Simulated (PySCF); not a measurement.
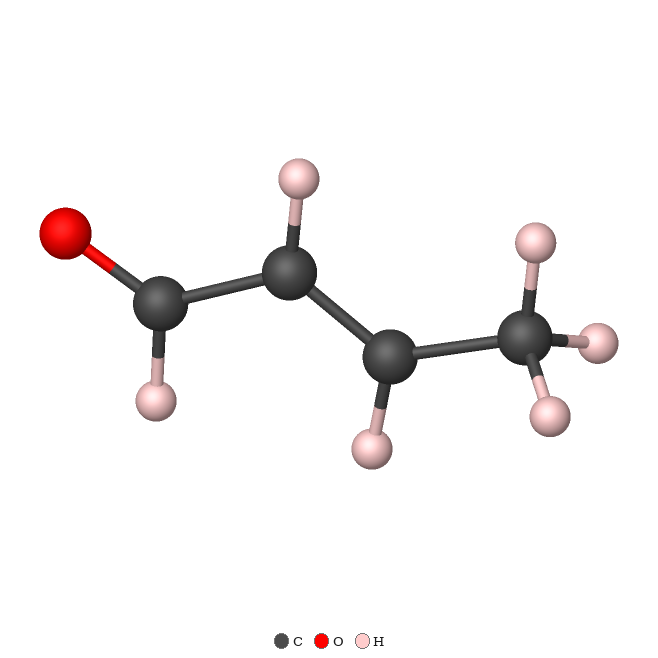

The picture comes from a calculation with PySCF.

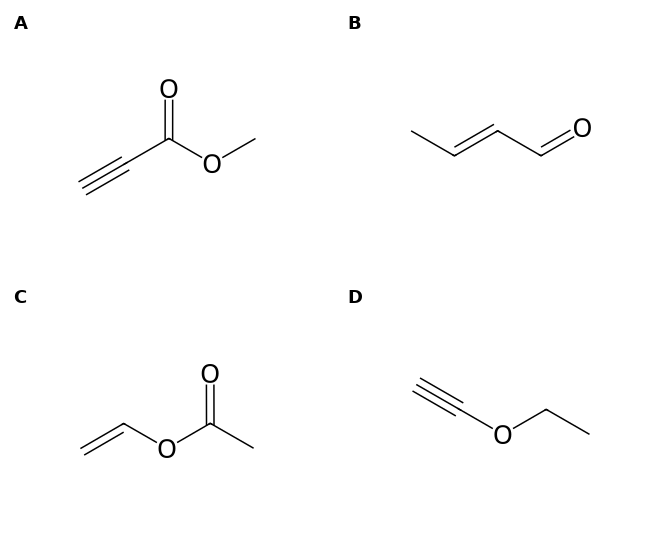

Question: Which structural formula matches the 3D model?

Answer: B, `C/C=C/C=O`.

Cost: 4 timed runs behind this (inputs of 10 to 12 atoms) needed 20 s to 1.7 min of wall time each, on one thread of various AMD EPYC and Intel Xeon processors. The hosts were shared with other jobs.
